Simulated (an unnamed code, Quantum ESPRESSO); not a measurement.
# 2H-MoOS, 1 layer against a metal electrode, part 2 of 4

Wanted: the capacitance of 2H-MoOS, 1 layer by the effective screening medium.

Quantum ESPRESSO 7.5; plane-wave DFT, PBE, GBRV ultrasoft pseudopotentials; geometry by the unnamed code with PAW datasets.

So far: Starting point; Relaxation with the unnamed code.

### Step 3. Self-consistent run: charge -0.0234 e

ESM with bc3 puts vacuum below and a metal electrode at the cell's upper end, z = c/2, which holds the counter charge and sets the zero of potential. tot_charge counts missing electrons, so a negative value adds electrons. The energies and forces that the log prints for charged cells are not used here.

Level of this step: plane-wave DFT, PBE, GBRV ultrasoft pseudopotentials (Quantum ESPRESSO 7.5).

The input, q0.in:

```
&control
  prefix = 'q0'
  outdir = './out'
  pseudo_dir = './pseudo'
  calculation = 'scf'
  tprnfor = .true.
/
&system
  ibrav = 0
  nat = 3
  ntyp = 3
  ecutwfc = 40
  ecutrho = 200
  occupations = 'smearing'
  smearing = 'fd'
  degauss = 0.004
  assume_isolated = 'esm'
  esm_bc = 'bc3'
  tot_charge = -0.0234
/
&electrons
  conv_thr = 1e-08
  mixing_beta = 0.4
  electron_maxstep = 120
  mixing_mode = 'local-TF'
/
ATOMIC_SPECIES
  S   32.0600  s_pbe_v1.4.uspp.F.UPF
  Mo  95.9500  mo_pbe_v1.uspp.F.UPF
  O   15.9990  o_pbe_v1.2.uspp.F.UPF
CELL_PARAMETERS angstrom
  3.00010690868594 -0.00000000000000 0.00000000000000
  -1.50005345434297 2.59816879699122 -0.00000000000000
  0.00000000000000 -0.00000000000000 18.86181589240000
ATOMIC_POSITIONS crystal
  S   0.333333333333 0.666666666667 0.085429401445
  Mo  -0.000000000000 -0.000000000000 0.171779333538
  O   0.333333333333 0.666666666667 0.232673586847
K_POINTS automatic
  36 36 1 0 0 0
```

Launch:

```sh
$ OMP_NUM_THREADS=1 mpirun -n 4 pw.x -nk 4 -in q0.in > q0.out
```

Output:

```text
Program PWSCF v.7.5 starts
[citation notice left out]

     Parallel version (MPI & OpenMP), running on       4 processor cores
     Number of MPI processes:                 4
     Threads/MPI process:                     1

     MPI processes distributed on     1 nodes
[...]
Current dimensions of program PWSCF are:
     Max number of different atomic species (ntypx) = 10
     Max number of k-points (npk) =  40000
     Max angular momentum in pseudopotentials (lmaxx) =  4
     Message from routine setup:
     using ibrav=0 with symmetry is DISCOURAGED, use correct ibrav instead

     K-points division:     npool     =       4
     Subspace diagonalization in iterative solution of the eigenvalue problem:
     a serial algorithm will be used

     G-vector sticks info
     --------------------
     sticks:   dense  smooth     PW     G-vecs:    dense   smooth      PW
     Sum         439     361    109                47363    34007    5925

     Using Slab Decomposition

     bravais-lattice index     =            0
     lattice parameter (alat)  =       5.6694  a.u.
     unit-cell volume          =     992.1657 (a.u.)^3
     number of atoms/cell      =            3
     number of atomic types    =            3
     number of electrons       =        26.02
     number of Kohn-Sham states=           17
     kinetic-energy cutoff     =      40.0000  Ry
     charge density cutoff     =     200.0000  Ry
     scf convergence threshold =      1.0E-08
     mixing beta               =       0.4000
     number of iterations used =            8  local-TF  mixing
     Exchange-correlation= SLA  PW   PBE  PBE
                           (   1   4   3   4   0   0   0)

     Effective Screening Medium Method
     =================================
     Boundary Conditions: Vacuum-Slab-Metal
     total charge in unit cell        =  -0.0234
     grid points for fit at edges     =        4

     celldm(1)=   5.669380  celldm(2)=   0.000000  celldm(3)=   0.000000
     celldm(4)=   0.000000  celldm(5)=   0.000000  celldm(6)=   0.000000

     crystal axes: (cart. coord. in units of alat)
               a(1) = (   1.000000  -0.000000   0.000000 )
               a(2) = (  -0.500000   0.866025  -0.000000 )
               a(3) = (   0.000000  -0.000000   6.287048 )

     reciprocal axes: (cart. coord. in units 2 pi/alat)
               b(1) = (  1.000000  0.577350  0.000000 )
               b(2) = (  0.000000  1.154701  0.000000 )
               b(3) = (  0.000000  0.000000  0.159057 )

     PseudoPot. # 1 for S  read from file:
     ./pseudo/s_pbe_v1.4.uspp.F.UPF
     Pseudo is Ultrasoft + core correction, Zval =  6.0
     Generated by new atomic code, or converted to UPF format
     Using radial grid of  907 points,  6 beta functions with:
                l(1) =   0
                l(2) =   0
                l(3) =   1
                l(4) =   1
                l(5) =   2
                l(6) =   2
     Q(r) pseudized with  8 coefficients,  rinner =    1.300   1.300   1.300
                                                       1.300   1.300

     PseudoPot. # 2 for Mo read from file:
     ./pseudo/mo_pbe_v1.uspp.F.UPF
     Pseudo is Ultrasoft + core correction, Zval = 14.0
     Generated by new atomic code, or converted to UPF format
     Using radial grid of  889 points,  6 beta functions with:
                l(1) =   0
                l(2) =   0
                l(3) =   1
                l(4) =   1
                l(5) =   2
                l(6) =   2
     Q(r) pseudized with  6 coefficients,  rinner =    1.000   1.000   1.000
                                                       1.000   1.000

     PseudoPot. # 3 for O  read from file:
     ./pseudo/o_pbe_v1.2.uspp.F.UPF
     Pseudo is Ultrasoft + core correction, Zval =  6.0
     Generated by new atomic code, or converted to UPF format
     Using radial grid of  737 points,  5 beta functions with:
                l(1) =   0
                l(2) =   0
                l(3) =   1
                l(4) =   1
                l(5) =   2
     Q(r) pseudized with  8 coefficients,  rinner =    0.900   0.900   0.900
                                                       0.900   0.900

     atomic species   valence    mass     pseudopotential
     S                 6.00    32.06000     S ( 1.00)
     Mo               14.00    95.95000     Mo( 1.00)
     O                 6.00    15.99900     O ( 1.00)

      6 Sym. Ops. (no inversion) found

   Cartesian axes

     site n.     atom                  positions (alat units)
         1        S      tau(   1) = (  -0.0000000   0.5773503   0.5370987  )
         2        Mo     tau(   2) = (   0.0000000   0.0000000   1.0799849  )
         3        O      tau(   3) = (  -0.0000000   0.5773503   1.4628300  )

     number of k points=   127  Fermi-Dirac smearing, width (Ry)=  0.0040

     Number of k-points >= 100: set verbosity='high' to print them.

     Dense  grid:    47363 G-vectors     FFT dimensions: (  25,  25, 162)

     Smooth grid:    34007 G-vectors     FFT dimensions: (  24,  24, 144)

     Initial potential from superposition of free atoms

     starting charge      25.9989, renormalised to      26.0234

     negative rho (up, down):  2.623E-03 0.000E+00
     Starting wfcs are   21 randomized atomic wfcs

     Self-consistent Calculation

     iteration #  1     ecut=    40.00 Ry     beta= 0.40
     Davidson diagonalization with overlap
     ethr =  1.00E-02,  avg # of iterations =  1.9

     negative rho (up, down):  2.049E-03 0.000E+00

     total energy              =    -195.74068897 Ry
     estimated scf accuracy    <       0.65788853 Ry

     iteration #  2     ecut=    40.00 Ry     beta= 0.40
[...]
negative rho (up, down):  1.355E-03 0.000E+00

[...]
total energy              =    -195.76252635 Ry
     estimated scf accuracy    <       0.24197906 Ry

     iteration #  3     ecut=    40.00 Ry     beta= 0.40
[...]
negative rho (up, down):  1.244E-03 0.000E+00

[...]
total energy              =    -195.88195192 Ry
     estimated scf accuracy    <       0.09853570 Ry

     iteration #  4     ecut=    40.00 Ry     beta= 0.40
[...]
negative rho (up, down):  1.312E-03 0.000E+00

[...]
total energy              =    -195.89774148 Ry
     estimated scf accuracy    <       0.06700050 Ry

     iteration #  5     ecut=    40.00 Ry     beta= 0.40
[...]
negative rho (up, down):  1.491E-03 0.000E+00

[...]
total energy              =    -195.87606044 Ry
     estimated scf accuracy    <       0.07638314 Ry

     iteration #  6     ecut=    40.00 Ry     beta= 0.40
[...]
negative rho (up, down):  1.702E-03 0.000E+00

[...]
total energy              =    -195.87829975 Ry
     estimated scf accuracy    <       0.02808934 Ry

     iteration #  7     ecut=    40.00 Ry     beta= 0.40
[...]
negative rho (up, down):  1.522E-03 0.000E+00

[...]
total energy              =    -195.88157771 Ry
     estimated scf accuracy    <       0.01209239 Ry

     iteration #  8     ecut=    40.00 Ry     beta= 0.40
[...]
negative rho (up, down):  9.156E-04 0.000E+00

[...]
total energy              =    -195.88498356 Ry
     estimated scf accuracy    <       0.00524275 Ry

     iteration #  9     ecut=    40.00 Ry     beta= 0.40
[...]
negative rho (up, down):  4.819E-04 0.000E+00

[...]
total energy              =    -195.88556105 Ry
     estimated scf accuracy    <       0.00409182 Ry

     iteration # 10     ecut=    40.00 Ry     beta= 0.40
[...]
negative rho (up, down):  4.816E-04 0.000E+00

[...]
total energy              =    -195.88647269 Ry
     estimated scf accuracy    <       0.00139007 Ry

     iteration # 11     ecut=    40.00 Ry     beta= 0.40
[...]
negative rho (up, down):  4.358E-04 0.000E+00

[...]
total energy              =    -195.88707166 Ry
     estimated scf accuracy    <       0.00153203 Ry

     iteration # 12     ecut=    40.00 Ry     beta= 0.40
[...]
negative rho (up, down):  1.657E-03 0.000E+00

[...]
total energy              =    -195.88733406 Ry
     estimated scf accuracy    <       0.00038587 Ry

     iteration # 13     ecut=    40.00 Ry     beta= 0.40
[...]
negative rho (up, down):  1.706E-03 0.000E+00

[...]
total energy              =    -195.88699914 Ry
     estimated scf accuracy    <       0.00016425 Ry

     iteration # 14     ecut=    40.00 Ry     beta= 0.40
[...]
negative rho (up, down):  2.729E-03 0.000E+00

[...]
total energy              =    -195.88684279 Ry
     estimated scf accuracy    <       0.00012649 Ry

[...]
iteration # 20     ecut=    40.00 Ry     beta= 0.40
[...]
negative rho (up, down):  2.868E-03 0.000E+00

[...]
total energy              =    -195.88728137 Ry
     estimated scf accuracy    <       0.00000417 Ry

     iteration # 21     ecut=    40.00 Ry     beta= 0.40
[...]
negative rho (up, down):  2.879E-03 0.000E+00

[...]
total energy              =    -195.88727523 Ry
     estimated scf accuracy    <       0.00000109 Ry

     iteration # 22     ecut=    40.00 Ry     beta= 0.40
[...]
negative rho (up, down):  2.819E-03 0.000E+00

[...]
total energy              =    -195.88726034 Ry
     estimated scf accuracy    <       0.00000061 Ry

     iteration # 23     ecut=    40.00 Ry     beta= 0.40
[...]
negative rho (up, down):  2.756E-03 0.000E+00

[...]
total energy              =    -195.88723466 Ry
     estimated scf accuracy    <       0.00000027 Ry

     iteration # 24     ecut=    40.00 Ry     beta= 0.40
[...]
negative rho (up, down):  2.779E-03 0.000E+00

[...]
total energy              =    -195.88721628 Ry
     estimated scf accuracy    <       0.00000010 Ry

     iteration # 25     ecut=    40.00 Ry     beta= 0.40
[...]
negative rho (up, down):  2.807E-03 0.000E+00

[...]
total energy              =    -195.88720215 Ry
     estimated scf accuracy    <       0.00000006 Ry

     iteration # 26     ecut=    40.00 Ry     beta= 0.40
[...]
negative rho (up, down):  2.818E-03 0.000E+00

[...]
total energy              =    -195.88720615 Ry
     estimated scf accuracy    <       0.00000002 Ry

     iteration # 27     ecut=    40.00 Ry     beta= 0.40
[...]
negative rho (up, down):  2.828E-03 0.000E+00

[...]
End of self-consistent calculation

     Number of k-points >= 100: set verbosity='high' to print the bands.

     the Fermi energy is    -3.1239 ev

!    total energy              =    -195.88720270 Ry
     estimated scf accuracy    <          9.3E-09 Ry
     smearing contrib. (-TS)   =      -0.00021153 Ry
     internal energy E=F+TS    =    -195.88699117 Ry

     The total energy is F=E-TS. E is the sum of the following terms:
     one-electron contribution =   -6604.82387367 Ry
     hartree contribution      =    3299.77445085 Ry
     xc contribution           =     -35.08956624 Ry
     ewald contribution        =    3144.25199789 Ry

     convergence has been achieved in  27 iterations

     negative rho (up, down):  2.828E-03 0.000E+00

     Forces acting on atoms (cartesian axes, Ry/au):

     atom    1 type  1   force =     0.00000000   -0.00000000    0.00093438
     atom    2 type  2   force =     0.00000000    0.00000000   -0.00367233
     atom    3 type  3   force =     0.00000000    0.00000000    0.00289117

     Total force =     0.004766     Total SCF correction =     0.000336

[...]
=------------------------------------------------------------------------------=
   JOB DONE.
=------------------------------------------------------------------------------=
[...]
```

Numbers from this step:

* Fermi energy: -3.124 eV
* vacuum line at the lower end of the cell, over the Fermi level: 3.805 eV
* slope of the potential above: -0.5442 eV/Å
* vacuum line at the upper end of the cell, over the Fermi level: 3.123 eV

Electrostatic potential energy of an electron; zero at the Fermi level. The potential energy, planar mean by z:

```csv
z (Å),"potential energy, planar mean (eV)"
-8,3.81
-6,3.81
-4,3.81
-2,3.80
0,3.46
2,-12.4
4,-11.1
6,4.90
8,3.90
```

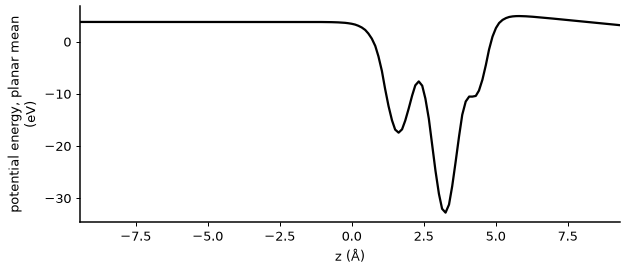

Potential energy, planar mean, plotted against z.

The run needed 27 iterations to bring the estimated error under 1e-08 Ry.

Inside the slab this potential holds the local part of the pseudopotentials, which can be repulsive at the nuclei; only its value in the vacuum has a meaning of its own.

Gauss's law asks for a slope of 180.95 q/A = -0.543 eV/Å in the gap; the run gives -0.544.

### Step 4. Self-consistent run: charge -0.0117 e

The charge is stepped; where the run before has converged, its density is the start.

q1.in, as its differences from the input of step 3:

```diff
@@ -1,3 +1,3 @@
 &control
-  prefix = 'q0'
+  prefix = 'q1'
   outdir = './out'
@@ -18,3 +18,3 @@
   esm_bc = 'bc3'
-  tot_charge = -0.0234
+  tot_charge = -0.0117
 /
@@ -25,2 +25,3 @@
   mixing_mode = 'local-TF'
+  startingpot = 'file'
 /
```

Launch:

```sh
$ cp -r out/q0.save out/q1.save
$ OMP_NUM_THREADS=1 mpirun -n 4 pw.x -nk 4 -in q1.in > q1.out
```

Output:

```text
[banner, memory and clock lines left out]
Program PWSCF v.7.5 starts
[...]
Message from routine setup:
[...]
number of electrons       =        26.01
     number of Kohn-Sham states=           17
     kinetic-energy cutoff     =      40.0000  Ry
     charge density cutoff     =     200.0000  Ry
[...]
number of k points=   127  Fermi-Dirac smearing, width (Ry)=  0.0040
[...]
Dense  grid:    47363 G-vectors     FFT dimensions: (  25,  25, 162)
[...]
The initial density is read from file :
[...]
negative rho (up, down):  2.826E-03 0.000E+00
     Starting wfcs are   21 randomized atomic wfcs
[...]
negative rho (up, down):  2.725E-03 0.000E+00
[...]
estimated scf accuracy    <       0.00442365 Ry
[...]
negative rho (up, down):  2.556E-03 0.000E+00
[...]
estimated scf accuracy    <       0.00211863 Ry
[...]
negative rho (up, down):  2.459E-03 0.000E+00
[...]
estimated scf accuracy    <       0.00025370 Ry
[...]
negative rho (up, down):  2.430E-03 0.000E+00
[...]
estimated scf accuracy    <       0.00010657 Ry
[...]
negative rho (up, down):  2.349E-03 0.000E+00
[...]
estimated scf accuracy    <       0.00009939 Ry
[...]
negative rho (up, down):  2.362E-03 0.000E+00
[...]
estimated scf accuracy    <       0.00001038 Ry
[...]
negative rho (up, down):  2.412E-03 0.000E+00
[...]
estimated scf accuracy    <       0.00001957 Ry
[...]
negative rho (up, down):  2.552E-03 0.000E+00
[...]
estimated scf accuracy    <       0.00000500 Ry
[...]
negative rho (up, down):  2.555E-03 0.000E+00
[...]
estimated scf accuracy    <       0.00000564 Ry
[...]
negative rho (up, down):  2.589E-03 0.000E+00
[...]
estimated scf accuracy    <       0.00000564 Ry
[...]
negative rho (up, down):  2.704E-03 0.000E+00
[...]
estimated scf accuracy    <       0.00000301 Ry
[...]
negative rho (up, down):  2.705E-03 0.000E+00
[...]
estimated scf accuracy    <       0.00000058 Ry
[...]
negative rho (up, down):  2.701E-03 0.000E+00
[...]
estimated scf accuracy    <       0.00000078 Ry
[...]
negative rho (up, down):  2.820E-03 0.000E+00
[...]
estimated scf accuracy    <       0.00000034 Ry
[...]
negative rho (up, down):  2.822E-03 0.000E+00
[...]
estimated scf accuracy    <       0.00000080 Ry
[...]
negative rho (up, down):  2.839E-03 0.000E+00
[...]
estimated scf accuracy    <       0.00000010 Ry
[...]
negative rho (up, down):  2.853E-03 0.000E+00
[...]
estimated scf accuracy    <       0.00000003 Ry
[...]
negative rho (up, down):  2.858E-03 0.000E+00
[...]
estimated scf accuracy    <       0.00000004 Ry
[...]
negative rho (up, down):  2.857E-03 0.000E+00
[...]
estimated scf accuracy    <       0.00000003 Ry
[...]
negative rho (up, down):  2.859E-03 0.000E+00
[...]
the Fermi energy is    -4.4026 ev
!    total energy              =    -195.88395877 Ry
     estimated scf accuracy    <          6.2E-09 Ry
     smearing contrib. (-TS)   =      -0.00013648 Ry
     internal energy E=F+TS    =    -195.88382229 Ry
[...]
one-electron contribution =   -6602.49599118 Ry
     hartree contribution      =    3297.44023058 Ry
     xc contribution           =     -35.08005958 Ry
     ewald contribution        =    3144.25199789 Ry
     convergence has been achieved in  20 iterations
     negative rho (up, down):  2.859E-03 0.000E+00
[...]
Total force =     0.002749     Total SCF correction =     0.000443
[...]
```

Numbers from this step:

* Fermi energy: -4.403 eV
* vacuum line at the lower end of the cell, over the Fermi level: 3.861 eV
* slope of the potential above: -0.2721 eV/Å
* vacuum line at the upper end of the cell, over the Fermi level: 4.402 eV

The electrode's potential over the Fermi level goes from 3.123 to 4.402 eV, the far face's from 3.805 to 3.861 eV.

(Continued in part 3 of 4.)

[Logs are printed without paths, hosts, clocks, repeated set-up lines and the standing remarks that a program may print on its own settings, such as how far it seeks lower states.]

[Hosts, paths, dates, database ids (printed as entryN), source tags and the programs' standing remarks are cut or masked in the printed files.]

[Maps of the electrostatic potential energy from the unnamed code leave out the sawtooth potential of an applied field or a dipole correction, so their vacuum need not be flat; planar profiles and work functions include it.]
